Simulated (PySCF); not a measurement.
# C5H8O2 (methyl cyclopropanecarboxylate) at 6 levels

We compute a comparison of 6 runs (B3LYP/6-31G*, BHLYP/6-31G*, M06-2X/6-31G*, PBE/6-31G*, PBE0/6-31G*, TPSS/6-31G*) of C5H8O2 (methyl cyclopropanecarboxylate). 

Program for the calculation: PySCF 2.14.0.

1 further run of the same task is left out (set aside as unsound or not needed).

## (1) The structure to begin with

The species is C5H8O2 (15 atoms), meant as a singlet with charge 0. SMILES: `COC(=O)C1CC1`. Geometry: relaxed at GFN2-xTB. This is one conformer, not always the lowest.

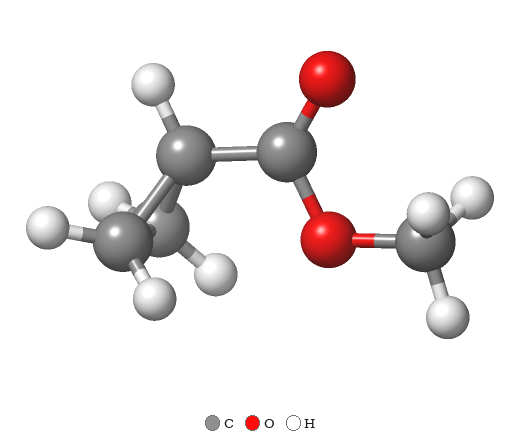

The structure, seen from a chosen angle (carbon grey, oxygen red, hydrogen white).

## (2) The energy at B3LYP/6-31G(d) (spherical functions) (run 1)

start.xyz reads:

```xyz
15

C     -0.731080    -0.767510     2.244900
O     -0.379030    -0.127500     1.028660
C      0.141670    -0.923110     0.079060
O      0.306280    -2.107610     0.230490
C      0.485850    -0.185190    -1.157960
C     -0.367340     0.976680    -1.604440
C      0.995430     1.232720    -1.070800
H     -1.119870     0.010260     2.897180
H      0.145180    -1.241900     2.691810
H     -1.488770    -1.533240     2.065830
H      0.904500    -0.833460    -1.916350
H     -1.211860     1.233650    -0.984630
H     -0.543330     1.082670    -2.663990
H      1.082010     1.664210    -0.086060
H      1.780370     1.519320    -1.753710
```

job.py reads:

```python
# COC(=O)C1CC1
from pyscf import gto, dft

molecule = gto.M(
    atom='start.xyz',
    verbose=3,
    charge=0,
    max_memory=1860,
    basis='6-31g*',
)

myscf = dft.RKS(molecule, xc='b3lyp')
myscf.grids.level = 5
myscf.conv_tol = 1e-10
myscf.kernel()
if not myscf.converged:
    myscf = myscf.newton().run(myscf.mo_coeff, myscf.mo_occ)

etot = myscf.e_tot
print('E(%s) = %.9f' % ('B3LYP', etot))
```

Started as:

```console
$ OMP_NUM_THREADS=1 python job.py
```

The program printed:

```text
converged SCF energy = -345.767115773938
E(B3LYP) = -345.767115774
```

Run time: 59 s. Hardware: 1 thread of Intel Xeon at 2.70GHz, shared host; peak memory 0.64 GiB.

## (3) A single-point energy at BHLYP/6-31G(d) (spherical functions) (run 2)

calc.py reads:

```python
# COC(=O)C1CC1
from pyscf import gto, dft

molecule = gto.M(
    atom=[
    ('C', (-0.731080, -0.767510, 2.244900)),
    ('O', (-0.379030, -0.127500, 1.028660)),
    ('C', (0.141670, -0.923110, 0.079060)),
    ('O', (0.306280, -2.107610, 0.230490)),
    ('C', (0.485850, -0.185190, -1.157960)),
    ('C', (-0.367340, 0.976680, -1.604440)),
    ('C', (0.995430, 1.232720, -1.070800)),
    ('H', (-1.119870, 0.010260, 2.897180)),
    ('H', (0.145180, -1.241900, 2.691810)),
    ('H', (-1.488770, -1.533240, 2.065830)),
    ('H', (0.904500, -0.833460, -1.916350)),
    ('H', (-1.211860, 1.233650, -0.984630)),
    ('H', (-0.543330, 1.082670, -2.663990)),
    ('H', (1.082010, 1.664210, -0.086060)),
    ('H', (1.780370, 1.519320, -1.753710)),
],
    verbose=3,
    max_memory=1860,
    charge=0,
    basis='6-31g*',
)

mf = dft.RKS(molecule)
mf.xc = 'bhandhlyp'
mf.conv_tol = 1e-10
mf.grids.level = 5
mf.kernel()
if not mf.converged:
    mf = mf.newton().run(mf.mo_coeff, mf.mo_occ)

energy = mf.e_tot
print(f'total energy: {energy:.8f} hartree')
```

Started as:

```console
$ OMP_NUM_THREADS=1 python calc.py
```

The program printed:

```text
converged SCF energy = -345.570281101004
total energy: -345.57028110 hartree
```

Wall time 60 s (1 thread of Intel Xeon at 2.70GHz, shared host); peak memory 0.64 GiB.

Runs 3 to 4 aren't shown in full; the table further down has their settings and results.

## (4) A single-point energy at PBE0/6-31G(d) (spherical functions) (run 5)

calc.py reads:

```python
# COC(=O)C1CC1
from pyscf import gto, dft

mol = gto.M(
    atom='''
C     -0.731080    -0.767510     2.244900
O     -0.379030    -0.127500     1.028660
C      0.141670    -0.923110     0.079060
O      0.306280    -2.107610     0.230490
C      0.485850    -0.185190    -1.157960
C     -0.367340     0.976680    -1.604440
C      0.995430     1.232720    -1.070800
H     -1.119870     0.010260     2.897180
H      0.145180    -1.241900     2.691810
H     -1.488770    -1.533240     2.065830
H      0.904500    -0.833460    -1.916350
H     -1.211860     1.233650    -0.984630
H     -0.543330     1.082670    -2.663990
H      1.082010     1.664210    -0.086060
H      1.780370     1.519320    -1.753710
''',
    verbose=3,
    basis='6-31g*',
    max_memory=1860,
)

ks = dft.RKS(mol)
ks.xc = 'pbe0'
ks.conv_tol = 1e-10
ks.grids.level = 5
ks.kernel()
if not ks.converged:
    ks = ks.newton().run(ks.mo_coeff, ks.mo_occ)

e_tot = ks.e_tot
print('Final energy', e_tot)
```

Started as:

```console
$ OMP_NUM_THREADS=1 python calc.py
```

The program printed:

```text
converged SCF energy = -345.378399916888
Final energy -345.37839991688816
```

Run time: 48 s. Hardware: 1 thread of Intel Xeon at 2.70GHz, shared host; peak memory 0.64 GiB.

## (5) The energy at TPSS/6-31G(d) (spherical functions) (run 6)

input.py reads:

```python
from pyscf import gto, dft

system = gto.M(
    atom='''
C   -0.731080  -0.767510   2.244900
O   -0.379030  -0.127500   1.028660
C    0.141670  -0.923110   0.079060
O    0.306280  -2.107610   0.230490
C    0.485850  -0.185190  -1.157960
C   -0.367340   0.976680  -1.604440
C    0.995430   1.232720  -1.070800
H   -1.119870   0.010260   2.897180
H    0.145180  -1.241900   2.691810
H   -1.488770  -1.533240   2.065830
H    0.904500  -0.833460  -1.916350
H   -1.211860   1.233650  -0.984630
H   -0.543330   1.082670  -2.663990
H    1.082010   1.664210  -0.086060
H    1.780370   1.519320  -1.753710
''',
    spin=0,
    verbose=3,
    basis='6-31g*',
    max_memory=1860,
)

mf = dft.RKS(system)
mf.xc = 'tpss'
mf.conv_tol = 1e-10
mf.grids.level = 5
mf.kernel()
if not mf.converged:
    mf = mf.newton().run(mf.mo_coeff, mf.mo_occ)

e_final = mf.e_tot
print('Final energy', e_final)
```

Started as:

```console
$ OMP_NUM_THREADS=1 python input.py
```

The program printed:

```text
converged SCF energy = -345.823972281006
Final energy -345.82397228100604
```

Run time: 88 s. Hardware: 1 thread of Intel Xeon at 2.70GHz, shared host; peak memory 0.69 GiB.

## (6) The series

| run | level | energy (Eh) | dipole moment (D) | HOMO energy (eV) | LUMO energy (eV) | wall time |
| --- | --- | --- | --- | --- | --- | --- |
| 1 | B3LYP/6-31G* (spherical functions) | -345.767116 | 2.11 | -7.10 | 0.50 | 59 s |
| 2 | BHLYP/6-31G* (spherical functions) | -345.570281 | 2.22 | -9.02 | 1.97 | 60 s |
| 3 | M06-2X/6-31G* (spherical functions) | -345.621705 | 2.12 | -9.06 | 1.75 | 89 s |
| 4 | PBE/6-31G* (spherical functions) | -345.347632 | 2.04 | -5.69 | -0.33 | 49 s |
| 5 | PBE0/6-31G* (spherical functions) | -345.378400 | 2.13 | -7.44 | 0.71 | 48 s |
| 6 | TPSS/6-31G* (spherical functions) | -345.823972 | 2.08 | -5.80 | -0.20 | 88 s |

## (7) What came out

| quantity | value |
| --- | --- |
| run 6: total energy | -345.82397 Eh |
| run 6: dipole moment | 2.08 D |
| run 6: HOMO energy | -5.80 eV |
| run 6: LUMO energy | -0.20 eV |
| run 6: HOMO–LUMO gap | 5.60 eV |

In words: The dipole moment (its size) runs from 2.04 D (PBE/6-31G*) to 2.22 D (BHLYP/6-31G*). The HOMO–LUMO gap runs from 5.35 eV (PBE/6-31G*) to 10.99 eV (BHLYP/6-31G*). Totals of different functionals can't be ranked against each other. All runs together took 6.5 min, the longest 89 s.
